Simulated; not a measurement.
# TlIr: from a guess to a relaxed structure, part 2 of 3

Where does this trial cell of TlIr go when cell and atoms are let free?

DFT PBE, scalar-relativistic, plane waves, PAW. Earlier steps stand in the parts before.

## Step 3: Rough relaxation on the coarse mesh

Edit input.yaml of step 2 so:

```diff
@@ -23 +23,6 @@
   eigenvalues: true
+relax:
+  adjacent_minimum: "off"
+  f_tol: 0.04
+  max_steps: 70
+  cell: { stress_tol: 0.4 }
```

Run with:

```console
> dft run input.yaml --threads 1 --pin off --max-ram 2560MiB --backend cpu --events-out ev --progress --plain --runs-dir out
```

Standard output:

```text
Warning: RAYON_NUM_THREADS=1 ignored (pool sized by the plan → 1); use --threads N
Engine: dft, x86_64-unknown-linux-gnu
Pseudopotentials: kind: paw
Pseudopotential: Tl, paw, valence charge 13, recommended cutoff 420 eV (normal), Tl.paw
Pseudopotential: Ir, paw, valence charge 17, recommended cutoff 420 eV (normal), Ir.paw
Functional definition: PBE
  parameter kappa = 0.804
  parameter beta = 0.06672455060314922
  exchange = pbe_x(kappa = kappa, mu = beta*pi^2/3)
  correlation = pbe_c(beta = beta)
Crystal: 4 atoms, lattice volume = 98.171 Å³
Basis set: ecut = 420 eV, 1911 PW (Γ), exchange–correlation on 64×64×64 points (8 copies of the dense FFT grid, shifted against one another)
Bands: 36, of which v1, the nominal top of the filled ones, is band 30 counted from 1 (29 counted from 0)
Symmetry: 16 space group operations
Space group: P4/nmm (ITA 129), of the structure as read, at distance tolerance 4.6e-5 Å
k-points: 18 of 64
Non-local potential: Tl, projectors of the file, l = 0: 2, l = 1: 2, l = 2: 2, l = 3: 1
Non-local potential: Ir, projectors of the file, l = 0: 3, l = 1: 2, l = 2: 2, l = 3: 1
PAW form: soft (Blöchl's): semilocal exchange-correlation on the pseudo side does not see the compensation charge
PAW one-centre angular grid: Tl, 590 points (default); XC on 64 Gauss nodes
PAW one-centre angular grid: Ir, 590 points (default); XC on 64 Gauss nodes
Initial density: superposition of atomic densities (neutral atoms: chi_scale 0, normalization atom), corrected by the library's trained network
Initial wavefunctions: pseudopotential atomic-orbital guess
Functional: x = pbe(κ = 0.804, μ = 0.2195149727645171), c = pbe(β = 0.06672455060314922)
SCF iter   1: F=—  HF=-46754.615412 eV  |F-HF|=—  |Δ(HF+E_count)|=         —  Δρ=6.56e-3  dr2=6.50e-2  ethr=1.77e-3  ⟨swp⟩=6.2  Hψ=2360  notcnv=0
preconditioner: auto → Resta (q_TF=auto, 2.513 Å⁻¹)  ε∞=8.9  [insulator: Δε(μ)=0.123 eV  Ē_g=8.870 eV  σ=0.100 eV  W_gap=0.55  n_scr=26 (ndim 8)  ℏωp=24.9 eV  f_vac=0.000  D(μ)=3.81/eV (n_scr^D=26)  ε∞_Penn≈8.9]
SCF iter   2: F=—  HF=-46754.607503 eV  |F-HF|=—  |Δ(HF+E_count)|=   7.91e-3  Δρ=2.61e-3  dr2=1.33e-2  ethr=1.08e-4  ⟨swp⟩=1.3  Hψ=800  notcnv=0
preconditioner: auto → Kerker (q_TF=auto, 2.513 Å⁻¹)  [metal: Δε(μ)=0.100 eV  Ē_g=8.881 eV  σ=0.100 eV  W_gap=0.50  n_scr=26 (ndim 8)  ℏωp=24.9 eV  f_vac=0.000  D(μ)=4.11/eV (n_scr^D=30)]
SCF iter   3: F=—  HF=-46754.605711 eV  |F-HF|=—  |Δ(HF+E_count)|=   1.79e-3  Δρ=5.82e-4  dr2=4.77e-4  ethr=2.21e-5  ⟨swp⟩=2.1  Hψ=755  notcnv=0
SCF iter   4: F=—  HF=-46754.605664 eV  |F-HF|=—  |Δ(HF+E_count)|=   4.64e-5  Δρ=1.16e-4  dr2=1.23e-5  ethr=7.96e-7  ⟨swp⟩=2.7  Hψ=1022  notcnv=0
SCF iter   5: F=—  HF=-46754.605639 eV  |F-HF|=—  |Δ(HF+E_count)|=   2.52e-5  Δρ=3.24e-5  dr2=8.64e-7  ethr=2.06e-8  ⟨swp⟩=2.6  Hψ=1110  notcnv=0
SCF iter   6: F=-46754.605639 eV  HF=-46754.605639 eV  |F-HF|=2.38e-9  |Δ(HF+E_count)|=   8.20e-8  Δρ=7.62e-6  dr2=8.52e-8  ethr=1.67e-10  ⟨swp⟩=7.4  Hψ=2623  notcnv=0
SCF 1 converged in 6 iterations: F = -46754.605639 eV  dr2 = 8.52e-8
relax step   1: F+E_penalty+E_count = -46754.60563926 eV  Δ(F+E_penalty+E_count) = +0.000e0 eV  max|allowed force component| = 3.770e-1 eV/Å  Δτ_max = 0.0000 Å  P = -14.397 GPa  Ω = 98.171 Å³  (6 SCF iters, dr2 threshold 1.00e-7 eV, accepted)
Crystal: 4 atoms, lattice volume = 84.971 Å³
Basis set: ecut = 420 eV, 1679 PW (Γ), exchange–correlation on 64×64×64 points (8 copies of the dense FFT grid, shifted against one another)
Initial density: handed on by an earlier stage of this run
Initial wavefunctions: those handed on with the density
iter 1 solved again at ethr=4.57e-5 eV; its pass at ethr=3.10e-3 eV (dr2=2.74e-2 eV) is discarded
SCF iter   1: F=—  HF=-46755.528194 eV  |F-HF|=—  |Δ(HF+E_count)|=         —  Δρ=5.87e-3  dr2=2.94e-2  ethr=4.57e-5  ⟨swp⟩=1.9  Hψ=3445  notcnv=0
preconditioner: auto → Resta (q_TF=auto, 2.575 Å⁻¹)  ε∞=8.8  [insulator: Δε(μ)=0.175 eV  Ē_g=9.597 eV  σ=0.100 eV  W_gap=0.55  n_scr=26 (ndim 8)  ℏωp=26.7 eV  f_vac=0.000  D(μ)=3.27/eV (n_scr^D=26)  ε∞_Penn≈8.8]
SCF iter   2: F=—  HF=-46755.521313 eV  |F-HF|=—  |Δ(HF+E_count)|=   6.88e-3  Δρ=3.33e-3  dr2=9.51e-3  ethr=4.57e-5  ⟨swp⟩=1.9  Hψ=995  notcnv=0
SCF iter   3: F=—  HF=-46755.518702 eV  |F-HF|=—  |Δ(HF+E_count)|=   2.61e-3  Δρ=4.96e-4  dr2=2.25e-4  ethr=1.59e-5  ⟨swp⟩=2.9  Hψ=1126  notcnv=0
SCF iter   4: F=—  HF=-46755.518654 eV  |F-HF|=—  |Δ(HF+E_count)|=   4.76e-5  Δρ=8.12e-5  dr2=4.74e-6  ethr=3.75e-7  ⟨swp⟩=2.6  Hψ=985  notcnv=0
iter 5 did not close the SCF: its close was put off for the readings that it lacked (scf_convergence_deferred on its scf_iter line)
SCF iter   5: F=-46755.518655 eV  HF=-46755.518655 eV  |F-HF|=1.44e-8  |Δ(HF+E_count)|=   1.00e-6  Δρ=2.03e-5  dr2=3.09e-7  ethr=7.90e-9  ⟨swp⟩=2.6  Hψ=1204  notcnv=0
SCF iter   6: F=-46755.518655 eV  HF=-46755.518655 eV  |F-HF|=9.43e-9  |Δ(HF+E_count)|=   6.79e-8  Δρ=4.91e-6  dr2=3.00e-8  ethr=5.15e-10  ⟨swp⟩=2.1  Hψ=2194  notcnv=0
SCF 2 converged in 6 iterations: F = -46755.518655 eV  dr2 = 3.00e-8
relax step   2: F+E_penalty+E_count = -46755.51865508 eV  Δ(F+E_penalty+E_count) = -9.130e-1 eV  max|allowed force component| = 6.976e-1 eV/Å  Δτ_max = 0.0043 Å  P = -5.968 GPa  Ω = 84.971 Å³  energy of the carried Pulay correction = +4.413e-3 eV  (6 SCF iters, dr2 threshold 4.00e-7 eV, accepted)
Crystal: 4 atoms, lattice volume = 76.929 Å³
Basis set: ecut = 420 eV, 1485 PW (Γ), exchange–correlation on 64×64×64 points (8 copies of the dense FFT grid, shifted against one another)
iter 1 solved again at ethr=7.21e-5 eV; its pass at ethr=3.10e-3 eV (dr2=4.33e-2 eV) is discarded
SCF iter   1: F=—  HF=-46755.987335 eV  |F-HF|=—  |Δ(HF+E_count)|=         —  Δρ=1.11e-2  dr2=4.51e-2  ethr=7.21e-5  ⟨swp⟩=1.9  Hψ=3381  notcnv=0
preconditioner: auto → Kerker (q_TF=auto, 2.618 Å⁻¹)  [metal: Δε(μ)=0.106 eV  Ē_g=10.186 eV  σ=0.100 eV  W_gap=0.43  n_scr=26 (ndim 8)  ℏωp=28.1 eV  f_vac=0.000  D(μ)=2.02/eV (n_scr^D=18)]
SCF iter   2: F=—  HF=-46755.973743 eV  |F-HF|=—  |Δ(HF+E_count)|=   1.36e-2  Δρ=5.57e-3  dr2=1.08e-2  ethr=7.21e-5  ⟨swp⟩=2.0  Hψ=795  notcnv=0
SCF iter   3: F=—  HF=-46755.970619 eV  |F-HF|=—  |Δ(HF+E_count)|=   3.12e-3  Δρ=8.80e-4  dr2=6.11e-4  ethr=1.80e-5  ⟨swp⟩=2.1  Hψ=868  notcnv=0
SCF iter   4: F=—  HF=-46755.970543 eV  |F-HF|=—  |Δ(HF+E_count)|=   7.58e-5  Δρ=1.46e-4  dr2=2.10e-5  ethr=1.02e-6  ⟨swp⟩=2.4  Hψ=954  notcnv=0
SCF iter   5: F=—  HF=-46755.970551 eV  |F-HF|=—  |Δ(HF+E_count)|=   8.28e-6  Δρ=4.62e-5  dr2=1.85e-6  ethr=3.51e-8  ⟨swp⟩=2.1  Hψ=927  notcnv=0
SCF iter   6: F=-46755.970551 eV  HF=-46755.970551 eV  |F-HF|=1.21e-8  |Δ(HF+E_count)|=   2.65e-7  Δρ=1.00e-5  dr2=8.01e-8  ethr=6.67e-10  ⟨swp⟩=5.0  Hψ=2583  notcnv=0
SCF 3 converged in 6 iterations: F = -46755.970551 eV  dr2 = 8.01e-8
relax step   3: F+E_penalty+E_count = -46755.97055082 eV  Δ(F+E_penalty+E_count) = -4.519e-1 eV  max|allowed force component| = 9.450e-1 eV/Å  Δτ_max = 0.1535 Å  P = -0.001 GPa  Ω = 76.929 Å³  energy of the carried Pulay correction = +7.429e-3 eV  (6 SCF iters, dr2 threshold 4.00e-7 eV, accepted)
Crystal: 4 atoms, lattice volume = 73.058 Å³
Basis set: ecut = 420 eV, 1437 PW (Γ), exchange–correlation on 64×64×64 points (8 copies of the dense FFT grid, shifted against one another)
iter 1 solved again at ethr=1.03e-4 eV; its pass at ethr=3.10e-3 eV (dr2=6.17e-2 eV) is discarded
SCF iter   1: F=—  HF=-46756.296918 eV  |F-HF|=—  |Δ(HF+E_count)|=         —  Δρ=1.41e-2  dr2=6.35e-2  ethr=1.03e-4  ⟨swp⟩=1.2  Hψ=3292  notcnv=0
preconditioner: auto → Kerker (q_TF=auto, 2.640 Å⁻¹)  [metal: Δε(μ)=0.053 eV  Ē_g=10.574 eV  σ=0.100 eV  W_gap=0.28  n_scr=26 (ndim 8)  ℏωp=28.8 eV  f_vac=0.000  D(μ)=3.09/eV (n_scr^D=26)]
SCF iter   2: F=—  HF=-46756.276644 eV  |F-HF|=—  |Δ(HF+E_count)|=   2.03e-2  Δρ=7.06e-3  dr2=1.53e-2  ethr=1.03e-4  ⟨swp⟩=2.0  Hψ=801  notcnv=0
SCF iter   3: F=—  HF=-46756.272782 eV  |F-HF|=—  |Δ(HF+E_count)|=   3.86e-3  Δρ=1.13e-3  dr2=8.63e-4  ethr=2.56e-5  ⟨swp⟩=2.0  Hψ=865  notcnv=0
SCF iter   4: F=—  HF=-46756.272733 eV  |F-HF|=—  |Δ(HF+E_count)|=   4.85e-5  Δρ=2.02e-4  dr2=2.72e-5  ethr=1.44e-6  ⟨swp⟩=2.7  Hψ=1024  notcnv=0
SCF iter   5: F=—  HF=-46756.272738 eV  |F-HF|=—  |Δ(HF+E_count)|=   4.48e-6  Δρ=4.71e-5  dr2=1.71e-6  ethr=4.53e-8  ⟨swp⟩=2.6  Hψ=1038  notcnv=0
SCF iter   6: F=-46756.272738 eV  HF=-46756.272738 eV  |F-HF|=4.34e-9  |Δ(HF+E_count)|=   1.42e-7  Δρ=1.08e-5  dr2=7.35e-8  ethr=6.67e-10  ⟨swp⟩=5.1  Hψ=2586  notcnv=0
SCF 4 converged in 6 iterations: F = -46756.272738 eV  dr2 = 7.35e-8
relax step   4: F+E_penalty+E_count = -46756.27273757 eV  Δ(F+E_penalty+E_count) = -3.022e-1 eV  max|allowed force component| = 5.914e-1 eV/Å  Δτ_max = 0.1901 Å  P = +2.790 GPa  Ω = 73.058 Å³  energy of the carried Pulay correction = +8.982e-3 eV  (6 SCF iters, dr2 threshold 4.00e-7 eV, accepted)
Crystal: 4 atoms, lattice volume = 73.414 Å³
Basis set: ecut = 420 eV, 1461 PW (Γ), exchange–correlation on 64×64×64 points (8 copies of the dense FFT grid, shifted against one another)
iter 1 solved again at ethr=9.77e-5 eV; its pass at ethr=3.10e-3 eV (dr2=5.86e-2 eV) is discarded
SCF iter   1: F=—  HF=-46756.417143 eV  |F-HF|=—  |Δ(HF+E_count)|=         —  Δρ=1.32e-2  dr2=5.90e-2  ethr=9.77e-5  ⟨swp⟩=1.1  Hψ=3397  notcnv=0
preconditioner: auto → Kerker (q_TF=auto, 2.638 Å⁻¹)  [metal: Δε(μ)=0.061 eV  Ē_g=10.532 eV  σ=0.100 eV  W_gap=0.31  n_scr=26 (ndim 8)  ℏωp=28.7 eV  f_vac=0.000  D(μ)=2.02/eV (n_scr^D=18)]
SCF iter   2: F=—  HF=-46756.397724 eV  |F-HF|=—  |Δ(HF+E_count)|=   1.94e-2  Δρ=6.37e-3  dr2=1.26e-2  ethr=9.77e-5  ⟨swp⟩=2.0  Hψ=824  notcnv=0
SCF iter   3: F=—  HF=-46756.394902 eV  |F-HF|=—  |Δ(HF+E_count)|=   2.82e-3  Δρ=9.76e-4  dr2=4.92e-4  ethr=2.09e-5  ⟨swp⟩=2.0  Hψ=866  notcnv=0
SCF iter   4: F=—  HF=-46756.395039 eV  |F-HF|=—  |Δ(HF+E_count)|=   1.37e-4  Δρ=1.78e-4  dr2=1.79e-5  ethr=8.20e-7  ⟨swp⟩=2.3  Hψ=861  notcnv=0
SCF iter   5: F=—  HF=-46756.395037 eV  |F-HF|=—  |Δ(HF+E_count)|=   1.74e-6  Δρ=3.72e-5  dr2=1.25e-6  ethr=2.98e-8  ⟨swp⟩=2.2  Hψ=970  notcnv=0
SCF iter   6: F=-46756.395037 eV  HF=-46756.395037 eV  |F-HF|=4.18e-8  |Δ(HF+E_count)|=   2.00e-7  Δρ=1.00e-5  dr2=1.07e-7  ethr=6.67e-10  ⟨swp⟩=4.9  Hψ=2514  notcnv=0
SCF 5 converged in 6 iterations: F = -46756.395037 eV  dr2 = 1.07e-7
relax step   5: F+E_penalty+E_count = -46756.39503723 eV  Δ(F+E_penalty+E_count) = -1.223e-1 eV  max|allowed force component| = 1.980e-2 eV/Å  Δτ_max = 0.1726 Å  P = +0.326 GPa  Ω = 73.414 Å³  energy of the carried Pulay correction = +8.836e-3 eV  (6 SCF iters, dr2 threshold 4.00e-7 eV, accepted)
Crystal: 4 atoms, lattice volume = 73.524 Å³
Basis set: ecut = 420 eV, 1469 PW (Γ), exchange–correlation on 64×64×64 points (8 copies of the dense FFT grid, shifted against one another)
iter 1 solved again at ethr=3.45e-7 eV; its pass at ethr=3.10e-3 eV (dr2=2.07e-4 eV) is discarded
SCF iter   1: F=—  HF=-46756.397612 eV  |F-HF|=—  |Δ(HF+E_count)|=         —  Δρ=7.12e-4  dr2=2.46e-4  ethr=3.45e-7  ⟨swp⟩=2.0  Hψ=3359  notcnv=0
preconditioner: auto → Resta (q_TF=auto, 2.637 Å⁻¹)  ε∞=8.5  [insulator: Δε(μ)=0.120 eV  Ē_g=10.517 eV  σ=0.100 eV  W_gap=0.58  n_scr=26 (ndim 8)  ℏωp=28.7 eV  f_vac=0.000  D(μ)=1.82/eV (n_scr^D=10)  ε∞_Penn≈8.5]
SCF iter   2: F=—  HF=-46756.397570 eV  |F-HF|=—  |Δ(HF+E_count)|=   4.27e-5  Δρ=3.69e-4  dr2=6.89e-5  ethr=3.45e-7  ⟨swp⟩=2.0  Hψ=1014  notcnv=0
SCF iter   3: F=—  HF=-46756.397560 eV  |F-HF|=—  |Δ(HF+E_count)|=   9.34e-6  Δρ=5.91e-5  dr2=2.89e-6  ethr=1.15e-7  ⟨swp⟩=2.0  Hψ=986  notcnv=0
iter 4 did not close the SCF: its close was put off for the readings that it lacked (scf_convergence_deferred on its scf_iter line)
SCF iter   4: F=-46756.397560 eV  HF=-46756.397560 eV  |F-HF|=1.92e-9  |Δ(HF+E_count)|=   4.50e-7  Δρ=1.02e-5  dr2=7.37e-8  ethr=4.82e-9  ⟨swp⟩=2.5  Hψ=1001  notcnv=0
iter 5 did not close the SCF: its close was put off for the readings that it lacked (scf_convergence_deferred on its scf_iter line)
SCF iter   5: F=-46756.397560 eV  HF=-46756.397560 eV  |F-HF|=5.38e-10  |Δ(HF+E_count)|=   9.18e-9  Δρ=2.34e-6  dr2=3.84e-9  ethr=1.23e-10  ⟨swp⟩=2.4  Hψ=942  notcnv=0
SCF iter   6: F=-46756.397560 eV  HF=-46756.397560 eV  |F-HF|=2.18e-11  |Δ(HF+E_count)|=  2.62e-10  Δρ=5.92e-7  dr2=1.83e-10  ethr=6.41e-12  ⟨swp⟩=1.0  Hψ=1734  notcnv=0
SCF 6 converged in 6 iterations: F = -46756.397560 eV  dr2 = 1.83e-10
relax step   6: F+E_penalty+E_count = -46756.39755983 eV  Δ(F+E_penalty+E_count) = -2.523e-3 eV  max|allowed force component| = 1.488e-3 eV/Å  Δτ_max = 0.0057 Å  P = +0.080 GPa  Ω = 73.524 Å³  energy of the carried Pulay correction = +8.791e-3 eV  (6 SCF iters, dr2 threshold 4.00e-7 eV, accepted)
Basis set: ecut = 420 eV, 1469 PW (Γ), exchange–correlation on 60×60×54 points (8 copies of the dense FFT grid, shifted against one another)
Initial wavefunctions: pseudopotential atomic-orbital guess (no wavefunctions were taken with the density)
iter 1 solved again at ethr=1.30e-7 eV; its pass at ethr=3.10e-3 eV (dr2=7.80e-5 eV) is discarded
SCF iter   1: F=—  HF=-46756.390698 eV  |F-HF|=—  |Δ(HF+E_count)|=         —  Δρ=5.47e-4  dr2=3.11e-5  ethr=1.30e-7  ⟨swp⟩=3.1  Hψ=3949  notcnv=0
preconditioner: auto → Resta (q_TF=auto, 2.637 Å⁻¹)  ε∞=8.5  [insulator: Δε(μ)=0.120 eV  Ē_g=10.519 eV  σ=0.100 eV  W_gap=0.58  n_scr=26 (ndim 8)  ℏωp=28.7 eV  f_vac=0.000  D(μ)=1.86/eV (n_scr^D=10)  ε∞_Penn≈8.5]
SCF iter   2: F=—  HF=-46756.390680 eV  |F-HF|=—  |Δ(HF+E_count)|=   1.78e-5  Δρ=2.84e-4  dr2=7.77e-6  ethr=5.19e-8  ⟨swp⟩=2.0  Hψ=1165  notcnv=0
SCF iter   3: F=—  HF=-46756.390674 eV  |F-HF|=—  |Δ(HF+E_count)|=   6.45e-6  Δρ=1.84e-5  dr2=5.81e-8  ethr=1.30e-8  ⟨swp⟩=2.1  Hψ=1169  notcnv=0
SCF iter   4: F=—  HF=-46756.390685 eV  |F-HF|=—  |Δ(HF+E_count)|=   1.10e-5  Δρ=2.10e-6  dr2=2.58e-9  ethr=9.68e-11  ⟨swp⟩=2.1  Hψ=995  notcnv=0
iter 5 did not close the SCF: its close was put off for the readings that it lacked (scf_convergence_deferred on its scf_iter line)
SCF iter   5: F=-46756.390685 eV  HF=-46756.390685 eV  |F-HF|=7.28e-12  |Δ(HF+E_count)|=  5.82e-11  Δρ=2.34e-7  dr2=2.37e-11  ethr=4.30e-12  ⟨swp⟩=2.4  Hψ=965  notcnv=0
SCF iter   6: F=-46756.390685 eV  HF=-46756.390685 eV  |F-HF|=1.46e-11  |Δ(HF+E_count)|=  2.91e-11  Δρ=4.72e-8  dr2=1.89e-12  ethr=1.00e-12  ⟨swp⟩=1.9  Hψ=1651  notcnv=0
SCF 7 converged in 6 iterations: F = -46756.390685 eV  dr2 = 1.89e-12
relax step   7: F+E_penalty+E_count = -46756.39068493 eV  Δ(F+E_penalty+E_count) = +6.875e-3 eV  max|allowed force component| = 1.492e-3 eV/Å  Δτ_max = 0.0000 Å  P = +0.053 GPa  Ω = 73.524 Å³  stress off target by 5.31e-2 GPa  SCF on the basis re-selected at this cell (its energy is not comparable with the rows above)  (6 SCF iters)
basis re-selected at this cell: Δ(F+E_penalty+E_count) = +6.875e-3 eV, ΔP = -0.027 GPa vs the last step (what re-selecting the basis moved, of the pressure what is left beyond the Pulay correction that the steps carried, after the strain that the cell walked since its last selection, with what the two solves' SCF thresholds leave and, on support functions, any second-order correction that the steps lacked; it is no measure of the basis error at this ecutwfc). The dense FFT grid was sized anew with the basis: this SCF ran on 30×30×27 points, the steps before it on 32×32×32, so part of this shift can come from that change (see relax.cell in the input reference). This SCF's stress stands 5.31e-2 GPa from its target on what of the cell is left free (relax.cell.stress_tol is 4.00e-1 GPa) and its largest allowed force component is 1.49e-3 eV/Å (relax.f_tol is 4.00e-2 eV/Å): within both
SCF converged after 6 iterations
Free energy (F): -46756.390685 eV
Harris-Foulkes:  -46756.390685 eV  (|F-HF|=1.46e-11)
Internal energy: -46756.381393 eV  (E = F + TS)
E sigma→0 (E₀):  -46756.386039 eV
Entropy (-TS):   -0.009292 eV (-2.323 meV/atom)
Fermi energy:    17.833946 eV
--- Per-component energies (eV) ---
  E_band       = -169.614763
  E_kinetic    = 1929.809552
  E_local      = -4083.939592  (includes V_loc(G=0)·N_el)
  E_nonlocal   = 783.033074
  E_hartree    = 1556.222204
  E_xc         = -992.947086
  E_vxc        = -879.883413  (∫ρ·V_xc dr)
  E_paw        = -38789.436248  (= ΣΔE_a)
  E_vpaw       = -1031.078923  (= ΣTr[D̂ρ^β])
  E_aug_tail   = 0.000192  (compensation charges beyond the density's cutoff)
  E_ewald      = -7159.123488
  E_smearing   = -0.009292  (= −TS)
  E_closure    = 0.000000  (closes the sum)
  Σ components = -46756.390685   (vs F -46756.390685, Δ=0.00e0)
--- Forces (eV/Å), atoms counted from 1 ---
  atom   1  Tl     0.00000000     0.00000000     0.00149209
  atom   2  Tl    -0.00000000    -0.00000000    -0.00149209
  atom   3  Ir    -0.00000000    -0.00000000    -0.00000000
  atom   4  Ir     0.00000000     0.00000000     0.00000000
  max |Σ_I F_I| component: 2.71e-20 eV/Å
--- Stress (GPa, compression-positive) ---
        0.052933       0.000000      -0.000000
        0.000000       0.052933      -0.000000
       -0.000000      -0.000000       0.053054
  P = ⅓ Tr σ = 0.0530 GPa (0.530 kbar)
--- Band table (eV; the first three rows and the last of 18) ---
  k-point 0: bands = ["-73.2392", "-73.2336", "-30.2376", "-30.2376", "-30.1544", "-30.1544", "-30.1380", "-30.1217", "5.6261", "5.6891", "5.8858", "6.1115", "6.1115", "6.4515", "6.6169", "6.6169", "6.8079", "6.8730", "7.2316", "12.3703", "14.8303", "15.1570", "16.2587", "16.4927", "16.4927", "16.5472", "16.5472", "17.3757", "17.3757", "17.7959", "18.7048", "19.3103", "20.1209", "22.0143", "23.6844", "23.9936"]
  k-point 1: bands = ["-73.2391", "-73.2335", "-30.2375", "-30.2375", "-30.1543", "-30.1543", "-30.1433", "-30.1263", "5.6629", "5.7962", "5.9959", "6.1390", "6.1390", "6.6215", "6.6215", "6.6878", "6.8221", "7.2332", "7.7313", "12.7663", "13.9006", "14.4634", "14.4634", "14.7019", "16.7700", "16.7894", "16.7894", "17.2152", "17.7304", "18.1235", "18.7128", "19.5107", "19.5107", "22.0257", "25.7789", "25.7789"]
  k-point 2: bands = ["-73.2390", "-73.2335", "-30.2375", "-30.2375", "-30.1542", "-30.1542", "-30.1487", "-30.1310", "5.7005", "5.9040", "6.1079", "6.1679", "6.1679", "6.6264", "6.6264", "6.8364", "6.9366", "7.2347", "9.5696", "11.1733", "13.5538", "13.7198", "13.7198", "14.5745", "16.0958", "16.3253", "16.3253", "16.8773", "17.4781", "17.6654", "18.7209", "22.4407", "22.6388", "22.6388", "23.1559", "23.3095"]
  k-point 17: bands = ["-73.2363", "-73.2363", "-30.2455", "-30.2455", "-30.1465", "-30.1465", "-30.1388", "-30.1388", "5.8555", "5.8555", "5.9074", "5.9074", "6.3833", "6.3833", "6.5736", "6.5736", "6.9316", "6.9316", "11.2046", "11.2046", "14.9586", "14.9586", "15.2580", "15.2580", "16.0792", "16.0792", "16.9285", "16.9285", "17.3007", "17.3007", "17.6104", "17.6104", "19.9781", "19.9781", "20.5389", "20.5389"]
--- Relaxed structure (6 steps of the walk, 6 accepted, 1 SCFs on fresh bases) ---
  F+E_penalty+E_count = -46756.39068493 eV   max|allowed force component| = 1.492e-3 eV/Å   (the final SCF, on the basis selected at the relaxed cell)
  cell:  # Å, volume = 73.5242 Å³
    - [4.419543893853645, -1.865621558842664e-33, 2.8440185375227475e-33]
    - [-1.865621558842664e-33, 4.419543893853645, 1.9446218202920277e-34]
    - [3.91985433551078e-33, 1.8890834694571505e-34, 3.764222509813652]
  atoms:
    - { symbol: Tl, position: [-1.891646998817464e-33, 0.49999999999999994, 0.4998968820458758] }
    - { symbol: Tl, position: [0.49999999999999994, 2.6727647100921956e-50, 0.5001031179541243] }
    - { symbol: Ir, position: [2.3671452421235685e-33, 1.1557540166416401e-54, -1.5335040822512182e-18] }
    - { symbol: Ir, position: [0.49999999999999994, 0.49999999999999994, -1.5335040822512186e-18] }
```

It took 30 s on 1 thread of Intel Xeon Platinum 8259CL at 2.50GHz (Skylake/Cascade Lake), shared host; peak memory 0.45 GiB.

Step by step:

| step | E - E(step 1) (eV/cell) | largest force component (eV/Å) | pressure (GPa) | volume (Å³) |
| --- | --- | --- | --- | --- |
| 1 | 0.0000 | 0.3770 | -14.40 | 98.17 |
| 2 | -0.9130 | 0.6976 | -5.97 | 84.97 |
| 3 | -1.3649 | 0.9450 | 0.00 | 76.93 |
| 4 | -1.6671 | 0.5914 | 2.79 | 73.06 |
| 5 | -1.7894 | 0.0198 | 0.33 | 73.41 |
| 6 | -1.7919 | 0.0015 | 0.08 | 73.52 |
| 7 | -1.7850 | 0.0015 | 0.05 | 73.52 |

Step 1 is the start. Step 7 repeats the geometry before it on a plane-wave basis chosen anew for that cell, so its energy need not be comparable with the rows above.

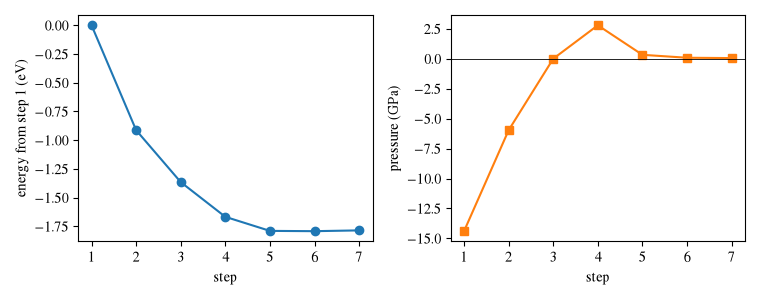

Energy and pressure along the relaxation.

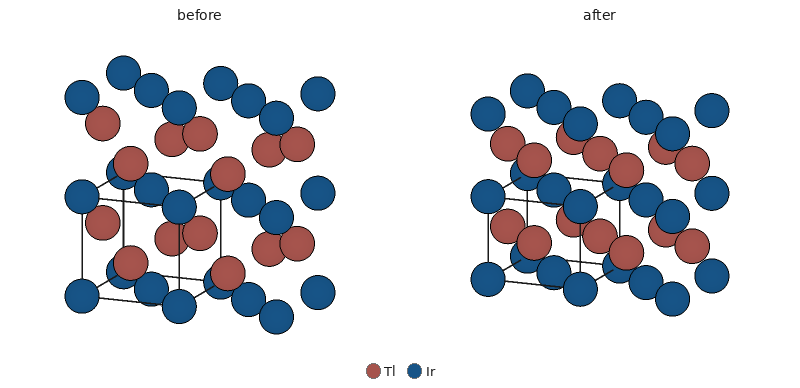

Before and after, at one scale.

|  | before | after | change |
| --- | --- | --- | --- |
| a (Å) | 4.658 | 4.420 | -5.1 % |
| b (Å) | 4.658 | 4.420 | -5.1 % |
| c (Å) | 4.525 | 3.764 | -16.8 % |
| volume (Å³/atom) | 24.54 | 18.38 | -25.1 % |
| shortest distance (Å) | 2.910 | 2.902 | -0.3 % |
| space group (0.01 Å) | P4/nmm | P4/mmm | changed |

The run keeps the 16 symmetry operations of the start, so it could not have lowered the symmetry.

(Part 2 of 3 ends here.)
